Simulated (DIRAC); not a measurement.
**[BrH2]+: M06/cc-pVDZ (ECP-SO, core potential, basis special Br:cc-pVDZ-PP)**

What is the energy difference between two shapes of [BrH2]+ at M06/cc-pVDZ (ECP-SO, core potential, basis special Br:cc-pVDZ-PP)? 

The results are computed with DIRAC 26.1 (patched).

## (1) The system as given

[BrH2]+: 3 atoms, total charge +1, spin state singlet. The shape was relaxed beforehand at PBE0/ECP-SO.

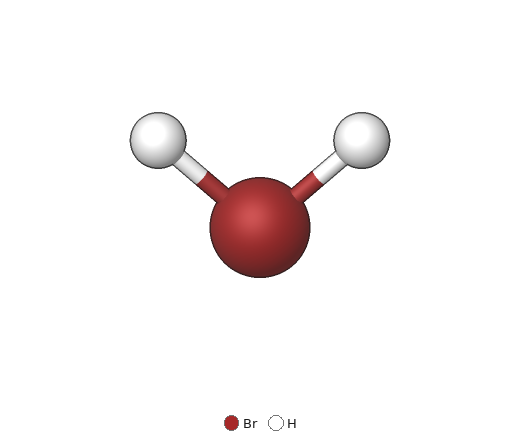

Viewed from a chosen angle; bromine red, hydrogen white.

## (2) A single-point energy at M06/cc-pVDZ (ECP-SO, core potential, basis special Br:cc-pVDZ-PP)

Input file mol.mol:

```
DIRAC
BrH2
cc-pVDZ
C   2  1           
       35.    1
Br        0.00000000      0.00000000      0.00000000
LARGE BASIS cc-pVDZ-PP
ECPLIB ECPDS10MDFSO
        1.    2
H1        0.00000000      2.02421257      1.85485025
H2        0.00000000     -2.02421257      1.85485025
LARGE BASIS cc-pVDZ
FINISH
```

Input file job.inp:

```
! BrH2
**DIRAC
.TITLE
 BrH2 ECP-SO M06
.WAVE FUNCTION
.PROPERTIES
**HAMILTONIAN
.ECP
.DFTAUTO
M06
**WAVE FUNCTION
.SCF
**PROPERTIES
.DIPOLE
**END OF INPUT
```

Command:

```
$ pam --inp=job.inp --mol=mol.mol --noarch --mw=122 --aw=276
```

The log of the run:

```text
**************************************************************************
    ****************************  BrH2 ECP-SO M06 ****************************
    **************************************************************************

 Jobs in this run:
   * Wave function
   * Properties

    **************************************************************************
    ************************** General DIRAC set-up **************************
    **************************************************************************

   CODATA Recommended Values of the Fundamental Physical Constants: 2022
 * The speed of light :        137.035999177
 * Running in two-component mode
 * Direct evaluation of the following two-electron integrals:
   - LL-integrals
 * Spherical transformation embedded in MO-transformation
   for large components
 * Transformation to scalar RKB basis embedded in
   MO-transformation for small components
 * Thresholds for linear dependence:
   Large components:   1.00D-06
   Small components:   1.00D-08
 * General print level   :   0

    *************************************************************************
    ****************** Output from HERMIT input processing ******************
    *************************************************************************

[... 209 lines left out ...]
   Nuclear repulsion energy                          :   18.458464682865 Hartree
[... 67 lines left out ...]
   to improve convergence (default value).
[... 2 lines left out ...]
 * Convergence on norm of error vector (gradient).
   Desired convergence:1.000D-07
[... 6 lines left out ...]
 * DIIS will be activated when convergence reaches : 1.00D+20
[... 22 lines left out ...]
 * Dipole origin   (a.u.):      0.0000000000      0.0000000000      0.0000000000
[... 86 lines left out ...]
   DFT exchange-correlation energy:               =       -14.0343977710244978
[... 16 lines left out ...]
* Convergence on norm of error vector (gradient).
[... 1 line left out ...]
  Allowed convergence:1.000D-06
[... 3 lines left out ...]
* EVCVAL - convergence in error vector (gradient)
[... 19 lines left out ...]
   Electronic energy                        :    -436.22293076368544
[... 5 lines left out ...]
   Total energy                             :    -417.76446608082068
[... 33 lines left out ...]
    Dipole length: X :     0.00000000E+00 a.u.      s0 = T   t0 = F
    Dipole length: Y :     0.00000000E+00 a.u.      s0 = T   t0 = F
    Dipole length: Z :    -1.666179534891 a.u.      s0 = F   t0 = F
    ---------------------------------------------------------------------------
    s0 = T : Expectation value zero by point group symmetry.
    t0 = T : Expectation value zero by time reversal symmetry.
----------------------------------------------------------------------------
* Dipole moment:

          Electronic               Nuclear                  Total
          contribution             contribution             contribution
----------------------------------------------------------------------------
x         0.00000000 Debye         0.00000000 Debye         0.00000000 Debye
y         0.00000000 Debye         0.00000000 Debye         0.00000000 Debye
z        -4.23500595 Debye         6.25890080 Debye         2.02389485 Debye
----------------------------------------------------------------------------
x         0.00000000 a.u.          0.00000000 a.u.          0.00000000 a.u.
y         0.00000000 a.u.          0.00000000 a.u.          0.00000000 a.u.
z        -1.66617953 a.u.          2.46244103 a.u.          0.79626150 a.u.
----------------------------------------------------------------------------

 1 a.u. =   2.54174647 Debye

 * Closing HDF5 checkpoint file
    - Checkpoint file contains all required data, can be used for restarts
    - Checkpoint file closed

*****************************************************
********** E N D   of   D I R A C  output  **********
*****************************************************

>>>> Total WALL time used in DIRAC: 4s
```

Run time: 4.8 s. Hardware: 1 thread of Arm Neoverse V1, shared host; peak memory 0.074 GiB.

## (3) The distorted shape

Input file mol.mol:

```
DIRAC
BrH2
cc-pVDZ
C   2  1           
       35.    1
Br        0.00000000      1.02055793     -0.93516877
LARGE BASIS cc-pVDZ-PP
ECPLIB ECPDS10MDFSO
        1.    2
H1        0.00000000      3.06167191      0.93516877
H2        0.00000000     -2.04111397      1.87033753
LARGE BASIS cc-pVDZ
FINISH
```

Input file dft.inp:

```
# energy
**DIRAC
.WAVE FUNCTION
.PROPERTIES
**HAMILTONIAN
.ECP
.DFTAUTO
M06
**WAVE FUNCTION
.SCF
**PROPERTIES
.DIPOLE
*END OF
```

Command:

```
$ pam --inp=dft.inp --mol=mol.mol --noarch --mw=122 --aw=276
```

The log of the run:

```text
*************************************************************************
    ********************* DIRAC: No title specified !!! *********************
    *************************************************************************

 Jobs in this run:
   * Wave function
   * Properties

    **************************************************************************
    ************************** General DIRAC set-up **************************
    **************************************************************************

   CODATA Recommended Values of the Fundamental Physical Constants: 2022
 * The speed of light :        137.035999177
 * Running in two-component mode
 * Direct evaluation of the following two-electron integrals:
   - LL-integrals
 * Spherical transformation embedded in MO-transformation
   for large components
 * Transformation to scalar RKB basis embedded in
   MO-transformation for small components
 * Thresholds for linear dependence:
   Large components:   1.00D-06
   Small components:   1.00D-08
 * General print level   :   0

    *************************************************************************
    ****************** Output from HERMIT input processing ******************
    *************************************************************************

[... 190 lines left out ...]
   Nuclear repulsion energy                          :   15.243306245044 Hartree
[... 67 lines left out ...]
   to improve convergence (default value).
[... 2 lines left out ...]
 * Convergence on norm of error vector (gradient).
   Desired convergence:1.000D-07
[... 6 lines left out ...]
 * DIIS will be activated when convergence reaches : 1.00D+20
[... 22 lines left out ...]
 * Dipole origin   (a.u.):      0.0000000000      0.0000000000      0.0000000000
[... 86 lines left out ...]
   DFT exchange-correlation energy:               =       -13.5120658946749597
[... 16 lines left out ...]
* Convergence on norm of error vector (gradient).
[... 1 line left out ...]
  Allowed convergence:1.000D-06
[... 3 lines left out ...]
* EVCVAL - convergence in error vector (gradient)
[... 19 lines left out ...]
   Electronic energy                        :    -432.92829830070548
[... 5 lines left out ...]
   Total energy                             :    -417.68499205566161
[... 33 lines left out ...]
    Dipole length: X :     0.00000000E+00 a.u.      s0 = T   t0 = F
    Dipole length: Y :     0.78441951E-01 a.u.      s0 = F   t0 = F
    Dipole length: Z :    -1.795389793663 a.u.      s0 = F   t0 = F
    ---------------------------------------------------------------------------
    s0 = T : Expectation value zero by point group symmetry.
    t0 = T : Expectation value zero by time reversal symmetry.
----------------------------------------------------------------------------
* Dipole moment:

          Electronic               Nuclear                  Total
          contribution             contribution             contribution
----------------------------------------------------------------------------
x         0.00000000 Debye         0.00000000 Debye         0.00000000 Debye
y         0.19937955 Debye        -1.72185619 Debye        -1.52247664 Debye
z        -4.56342567 Debye         7.88895027 Debye         3.32552459 Debye
----------------------------------------------------------------------------
x         0.00000000 a.u.          0.00000000 a.u.          0.00000000 a.u.
y         0.07844195 a.u.         -0.67743035 a.u.         -0.59898840 a.u.
z        -1.79538979 a.u.          3.10375183 a.u.          1.30836204 a.u.
----------------------------------------------------------------------------

 1 a.u. =   2.54174647 Debye

 * Closing HDF5 checkpoint file
    - Checkpoint file contains all required data, can be used for restarts
    - Checkpoint file closed

*****************************************************
********** E N D   of   D I R A C  output  **********
*****************************************************

>>>> Total WALL time used in DIRAC: 11s
```

Run time: 11 s. Hardware: 1 thread of Arm Neoverse V1, shared host; peak memory 0.074 GiB.

## (4) What came out

At M06/cc-pVDZ (ECP-SO, core potential, basis special Br:cc-pVDZ-PP):

| quantity | value |
| --- | --- |
| first shape: total energy | -417.76447 Eh |
| first shape: HOMO energy | -17.23 eV |
| first shape: LUMO energy | -7.99 eV |
| first shape: HOMO–LUMO gap | 9.24 eV |
| distorted shape: total energy | -417.68499 Eh |
| distorted shape: HOMO energy | -16.43 eV |
| distorted shape: LUMO energy | -11.72 eV |
| distorted shape: HOMO–LUMO gap | 4.71 eV |
| energy change with the atoms displaced | 2.163 eV |

**Reading.** With the atoms displaced the energy rises by 2.16 eV (209 kJ/mol). The first shape isn't relaxed at this level, so the change isn't measured from a minimum.
